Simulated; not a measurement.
# CH6B2ClFSi: geometry relaxation (part 1 of 2)

System: CH6B2ClFSi.
Method: RKS PBE-D4/STO-3G.

It belongs to a series of runs on one base structure; here: end point B relaxed. Figures and captions count atoms from 1; the log counts them from 0 in places.

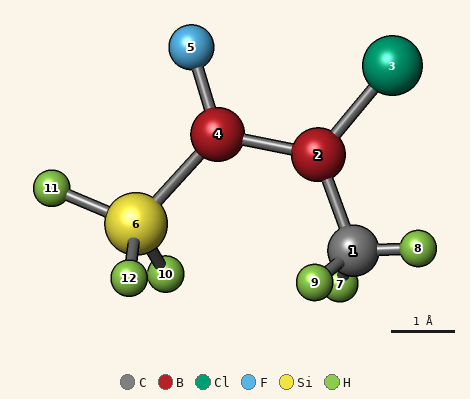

*The input geometry (ball-and-stick view, seen at a tilt; atoms are numbered from 1 in the order of the input).*

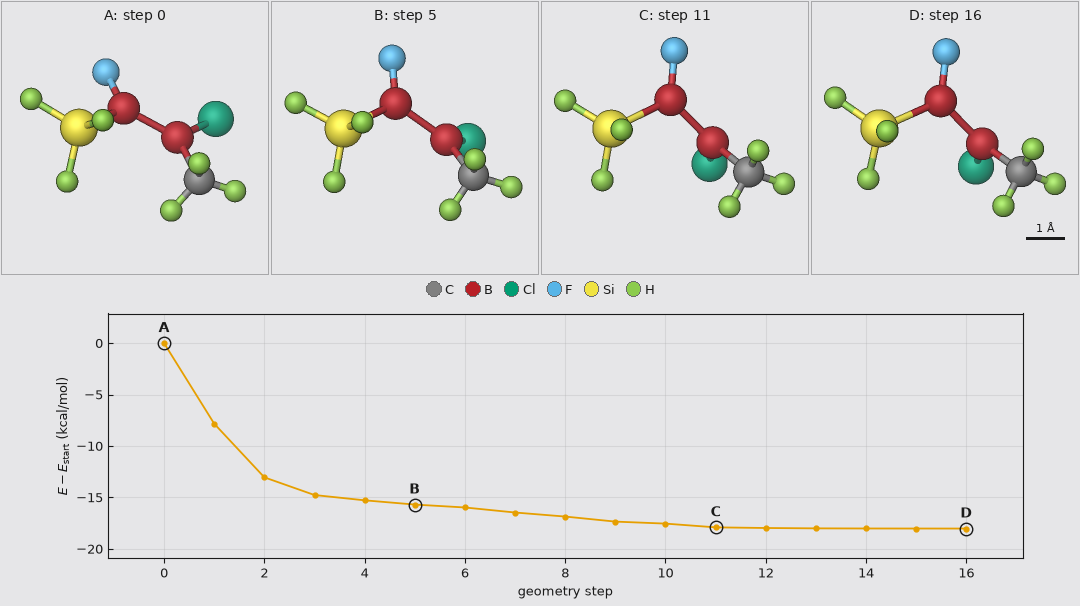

*Frames of the relaxation (ball-and-stick view, seen at a tilt) above the curves, on which the letters mark them (the first geometry is step 0 here and step 1 in the log).*

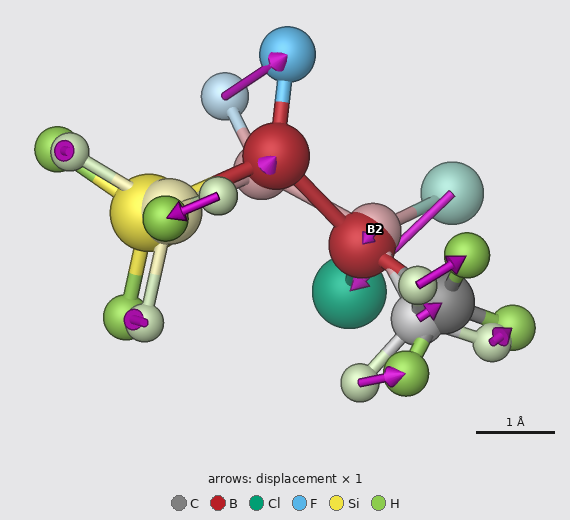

*Start (faint) and end (solid) with the displacements as pink arrows, at true length (ball-and-stick view, seen at a tilt). The two geometries are laid on each other by the best rigid fit.*

Cl3 moves most after the best rigid fit: 1.85 Å. Largest moves by element: Cl 1.85 Å, F 1.51 Å, H 0.77 Å, B 0.41 Å, C 0.38 Å, Si 0.36 Å. Among the contacts that change: B4–F5 1.464 → 1.329 Å, C1–B2 1.638 → 1.580 Å, B4–Si6 1.952 → 2.006 Å, C1–H8 1.057 → 1.106 Å. Among the angles that change: B2–B4–Si6 121.8° → 115.2°, H7–C1–H8 112.9° → 106.5°, B2–B4–F5 118.9° → 124.7°. After 16 geometry steps the energy has fallen by 18.0 kcal/mol. The largest force component goes from 3.8 to 0.013 eV/Å. (Atoms are counted from 1 in the order of the input.)

These pictures come from the run below.

## Input file
```yaml
crystal:
  periodic: [false, false, false]
  atoms:
    - { symbol: C, position_ang: [0.5648, -1.7241, 0.1697] }
    - { symbol: B, position_ang: [0.1303, -0.7477, -1.0719] }
    - { symbol: Cl, position_ang: [0.1719, -1.4167, -2.8008] }
    - { symbol: B, position_ang: [-0.2564, 0.8464, -0.8407] }
    - { symbol: F, position_ang: [-0.6688, 1.6485, -1.9941] }
    - { symbol: Si, position_ang: [-0.4242, 1.6171, 0.9448] }
    - { symbol: H, position_ang: [-0.3256, -1.7661, 0.8465] }
    - { symbol: H, position_ang: [0.8347, -2.6718, -0.2136] }
    - { symbol: H, position_ang: [1.3792, -1.2234, 0.7487] }
    - { symbol: H, position_ang: [-1.43456, 0.82163, 1.68535] }
    - { symbol: H, position_ang: [-0.91037, 3.03133, 0.87256] }
    - { symbol: H, position_ang: [0.84493, 1.56357, 1.65675] }
basis:
  gaussian: { orbitals: STO-3G }
hamiltonian:
  xc: pbe
  dispersion: d4
relax:
  f_tol: 0.015
  max_steps: 40
```

Command:
```bash
dft run input.yaml --threads 1 --pin off --max-ram 2048MiB --backend cpu --events-out ev --progress --plain --runs-dir out
```

## Log
```
The last accepted step is kept in [file] (removed where the run ends without a failure and the disk answers)
Engine: dft, aarch64-unknown-linux-gnu
Functional definition: PBE
  parameter kappa = 0.804
  parameter beta = 0.06672455060314922
  exchange = pbe_x(kappa = kappa, mu = beta*pi^2/3)
  correlation = pbe_c(beta = beta)
611 factors; integrals over basis functions are off by at most 4.5e-5 eV
mean field evaluation 1: about -25291.7807 eV, gradient 1.9e1 eV
mean field evaluation 2: about -25288.7094 eV, gradient 3.4e1 eV
mean field evaluation 4: about -25293.1296 eV, gradient 3.2e0 eV
mean field evaluation 8: about -25293.0421 eV, gradient 2.9e-1 eV
mean field evaluation 16: about -25293.0425 eV, gradient 1.4e-5 eV
mean field -25293.04247219 eV, -929.5021666132 hartree, gradient 1.4e-5 eV, S^2 0.000000; 0 other end points of the search recorded, 0 dependent functions left out
the calculation of the forces begins
reference -25293.04249602 eV, -929.5021674889 hartree; 31, 31 occupied and 13, 13 virtual orbitals, 611 factors
relax step   1: F+E_penalty+E_count = -25293.32419512 eV  Δ(F+E_penalty+E_count) = +0.000e0 eV  max|allowed force component| = 3.787e0 eV/Å  Δτ_max = 0.0000 Å  (25 SCF iters, accepted)
these checks for a lower state are left out or cut short: starts, cluster_reference, orbital_swaps, neighbouring_geometries, increment
611 factors; integrals over basis functions are off by at most 4.4e-5 eV
mean field -25293.38645489 eV, -929.5148077440 hartree, gradient 9.9e-6 eV, S^2 0.000000; 0 other end points of the search recorded, 0 dependent functions left out
[... from here on the field's lines of each further geometry are left out, up to the last ...]
relax step   2: F+E_penalty+E_count = -25293.66380676 eV  Δ(F+E_penalty+E_count) = -3.396e-1 eV  max|allowed force component| = 2.901e0 eV/Å  Δτ_max = 0.1902 Å  (30 SCF iters, accepted)
relax step   3: F+E_penalty+E_count = -25293.88988623 eV  Δ(F+E_penalty+E_count) = -2.261e-1 eV  max|allowed force component| = 1.393e0 eV/Å  Δτ_max = 0.1992 Å  (25 SCF iters, accepted)
relax step   4: F+E_penalty+E_count = -25293.96447340 eV  Δ(F+E_penalty+E_count) = -7.459e-2 eV  max|allowed force component| = 2.022e-1 eV/Å  Δτ_max = 0.2000 Å  (26 SCF iters, accepted)
relax step   5: F+E_penalty+E_count = -25293.98674347 eV  Δ(F+E_penalty+E_count) = -2.227e-2 eV  max|allowed force component| = 1.239e-1 eV/Å  Δτ_max = 0.2000 Å  (25 SCF iters, accepted)
relax step   6: F+E_penalty+E_count = -25294.00463765 eV  Δ(F+E_penalty+E_count) = -1.789e-2 eV  max|allowed force component| = 3.827e-1 eV/Å  Δτ_max = 0.1980 Å  (25 SCF iters, accepted)
relax step   7: F+E_penalty+E_count = -25294.01692913 eV  Δ(F+E_penalty+E_count) = -1.229e-2 eV  max|allowed force component| = 6.176e-1 eV/Å  Δτ_max = 0.1971 Å  (25 SCF iters, accepted)
relax step   8: F+E_penalty+E_count = -25294.03816941 eV  Δ(F+E_penalty+E_count) = -2.124e-2 eV  max|allowed force component| = 4.869e-1 eV/Å  Δτ_max = 0.1633 Å  (25 SCF iters, accepted)
relax step   9: F+E_penalty+E_count = -25294.05521937 eV  Δ(F+E_penalty+E_count) = -1.705e-2 eV  max|allowed force component| = 5.248e-1 eV/Å  Δτ_max = 0.1915 Å  (25 SCF iters, accepted)
relax step  10: F+E_penalty+E_count = -25294.07649984 eV  Δ(F+E_penalty+E_count) = -2.128e-2 eV  max|allowed force component| = 5.369e-1 eV/Å  Δτ_max = 0.1930 Å  (30 SCF iters, accepted)
relax step  11: F+E_penalty+E_count = -25294.08494083 eV  Δ(F+E_penalty+E_count) = -8.441e-3 eV  max|allowed force component| = 4.387e-1 eV/Å  Δτ_max = 0.0513 Å  (25 SCF iters, accepted)
relax step  12: F+E_penalty+E_count = -25294.10072378 eV  Δ(F+E_penalty+E_count) = -1.578e-2 eV  max|allowed force component| = 1.210e-1 eV/Å  Δτ_max = 0.1803 Å  (25 SCF iters, accepted)
relax step  13: F+E_penalty+E_count = -25294.10344292 eV  Δ(F+E_penalty+E_count) = -2.719e-3 eV  max|allowed force component| = 6.581e-2 eV/Å  Δτ_max = 0.0595 Å  (25 SCF iters, accepted)
relax step  14: F+E_penalty+E_count = -25294.10498602 eV  Δ(F+E_penalty+E_count) = -1.543e-3 eV  max|allowed force component| = 4.208e-2 eV/Å  Δτ_max = 0.0510 Å  (25 SCF iters, accepted)
relax step  15: F+E_penalty+E_count = -25294.10549251 eV  Δ(F+E_penalty+E_count) = -5.065e-4 eV  max|allowed force component| = 6.056e-2 eV/Å  Δτ_max = 0.0339 Å  (25 SCF iters, accepted)
relax step  16: F+E_penalty+E_count = -25294.10567450 eV  Δ(F+E_penalty+E_count) = -1.820e-4 eV  max|allowed force component| = 3.222e-2 eV/Å  Δτ_max = 0.0110 Å  (20 SCF iters, accepted)
the calculation of the forces begins
reference -25293.82594948 eV, -929.5309588725 hartree; 31, 31 occupied and 13, 13 virtual orbitals, 611 factors
relax step  17: F+E_penalty+E_count = -25294.10580534 eV  Δ(F+E_penalty+E_count) = -1.308e-4 eV  max|allowed force component| = 1.336e-2 eV/Å  Δτ_max = 0.0104 Å  (21 SCF iters, accepted)
611 factors; integrals over basis functions are off by at most 5.9e-5 eV
mean field -25293.82592454 eV, -929.5309579558 hartree, gradient 7.5e-6 eV, S^2 0.000000; 1 other end points of the search recorded, 0 dependent functions left out
the calculation of the forces begins
reference -25293.82594948 eV, -929.5309588725 hartree; 31, 31 occupied and 13, 13 virtual orbitals, 611 factors
Total energy: -25294.10583029 eV, -929.5412443023 hartree
Atom 0 at     0.873019    -1.801891    -0.063079 Å, force    -0.007017     0.003297    -0.013357 eV/Å
Atom 1 at     0.016657    -0.749776    -0.872534 Å, force    -0.001773    -0.007167     0.011855 eV/Å
Atom 2 at    -1.377904    -1.392785    -1.829135 Å, force     0.003122     0.001694    -0.001109 eV/Å
Atom 3 at     0.139652     0.914578    -0.756698 Å, force    -0.005699     0.007359     0.001296 eV/Å
Atom 4 at     0.786866     1.687650    -1.622631 Å, force     0.003030    -0.001101    -0.001952 eV/Å
Atom 5 at    -0.767817     1.730292     0.835930 Å, force    -0.003171    -0.012125    -0.006869 eV/Å
Atom 6 at     0.353049    -2.024353     0.893668 Å, force    -0.000501     0.004831     0.002877 eV/Å
Atom 7 at     0.977497    -2.766095    -0.594624 Å, force     0.001123    -0.003914     0.001222 eV/Å
Atom 8 at     1.878792    -1.425982     0.198479 Å, force     0.005757     0.000779     0.001665 eV/Å
Atom 9 at    -1.882437     0.912856     1.291737 Å, force     0.001313     0.000782    -0.001410 eV/Å
Atom 10 at    -1.268930     3.074354     0.579474 Å, force    -0.001691     0.006229    -0.000999 eV/Å
Atom 11 at     0.177456     1.819883     1.942673 Å, force     0.005507    -0.000665     0.006781 eV/Å
Dipole moment:     0.332723     0.145524     0.141370 e Å
```

## Trajectory as extended XYZ (Å, eV, eV/Å), 17 frames, from step=1 to step=17
```
12
Properties=species:S:1:pos:R:3:forces:R:3 step=1 energy=-25293.32420
C     0.5648   -1.7241    0.1697   -1.3483   3.1080  -0.7750
B     0.1303   -0.7477   -1.0719    0.9916  -1.4983  -0.0783
Cl    0.1719   -1.4167   -2.8008   -0.0593   0.2647   1.1604
B    -0.2564    0.8464   -0.8407   -1.8755   2.8881  -3.7865
F    -0.6688    1.6485   -1.9941    1.4048  -2.4531   3.4706
Si   -0.4242    1.6171    0.9448   -0.7774   0.8970   0.3119
H    -0.3256   -1.7661    0.8465    0.4108  -0.3298  -0.1430
H     0.8347   -2.6718   -0.2136    0.6441  -1.9883  -0.1148
H     1.3792   -1.2234    0.7487   -0.1740  -0.4155  -0.2432
H    -1.4346    0.8216    1.6853    0.4719   0.3397  -0.1757
H    -0.9104    3.0313    0.8726    0.3589  -0.8429   0.2433
H     0.8449    1.5636    1.6567   -0.0476   0.0305   0.1303
12
Properties=species:S:1:pos:R:3:forces:R:3 step=2 energy=-25293.66381
C     0.5808   -1.7593    0.0920   -0.0462   0.9041  -0.1844
B     0.1764   -0.7489   -1.0757   -0.7694  -1.2440   0.0623
Cl    0.1205   -1.4822   -2.7472    0.1063   0.3916   0.3417
B    -0.4042    0.8306   -0.8332    1.1035   2.3389  -2.9007
F    -0.4787    1.6442   -1.9897   -0.1772  -1.8859   2.5694
Si   -0.4944    1.7057    0.9411   -0.6639  -0.1759   0.4058
H    -0.2608   -1.8434    0.8148    0.0461   0.0105  -0.1105
H     0.8714   -2.7657   -0.2367    0.0949  -0.1589  -0.0722
H     1.4116   -1.2999    0.6649    0.0987  -0.1611   0.1218
H    -1.4460    0.9465    1.7523    0.0704   0.1308   0.0360
H    -0.9376    3.0964    0.9511    0.0356  -0.0807  -0.1060
H     0.7670    1.6547    1.6694    0.1013  -0.0694  -0.1635
12
Properties=species:S:1:pos:R:3:forces:R:3 step=3 energy=-25293.88989
C     0.5999   -1.7387    0.0917   -0.0521   0.0213  -0.0435
B     0.1229   -0.7797   -1.0663    0.0197   0.0562   0.0325
Cl   -0.0275   -1.4759   -2.7263   -0.0447   0.0017   0.0494
B    -0.2734    0.8737   -0.8568   -0.2490   0.8426  -1.3293
F    -0.2839    1.6775   -1.9647    0.0460  -0.9786   1.3927
Si   -0.5994    1.6670    0.9446    0.3185   0.0013  -0.0821
H    -0.2068   -1.8258    0.8515    0.0131   0.0217  -0.0289
H     0.8775   -2.7585   -0.2306    0.0128   0.0517   0.0037
H     1.4586   -1.2847    0.6267    0.0256  -0.0250   0.0162
H    -1.4904    0.9457    1.8457   -0.0257  -0.0691  -0.1774
H    -0.9958    3.0673    0.9344   -0.0647   0.0063  -0.0147
H     0.7242    1.6108    1.5534    0.0005   0.0699   0.1815
12
Properties=species:S:1:pos:R:3:forces:R:3 step=4 energy=-25293.96447
C     0.6185   -1.7239    0.0919   -0.0218   0.0300  -0.0271
B     0.1020   -0.7691   -1.0507    0.0276  -0.1027  -0.0794
Cl   -0.2191   -1.4979   -2.6732   -0.0418  -0.0394   0.0441
B    -0.2244    0.8922   -0.8699    0.0098   0.2022  -0.1323
F    -0.1761    1.6811   -1.9465   -0.0031  -0.1294   0.1752
Si   -0.5654    1.6683    0.9330   -0.0171  -0.0472  -0.0521
H    -0.1963   -1.8474    0.8382   -0.0071  -0.0163  -0.0127
H     0.9257   -2.7294   -0.2456   -0.0149   0.0121  -0.0020
H     1.4566   -1.2621    0.6489    0.0396   0.0261   0.0075
H    -1.4904    0.8656    1.7273    0.0550   0.0396  -0.0583
H    -1.0420    3.0438    0.9251   -0.0305   0.0071   0.0176
H     0.7167    1.6575    1.6248    0.0042   0.0178   0.1195
```

Time and hardware: the PBE-D4/STO-3G relaxation behind this (12 atoms in its input) took 57 s of wall time on one thread (processor not recorded). The program was a development build.
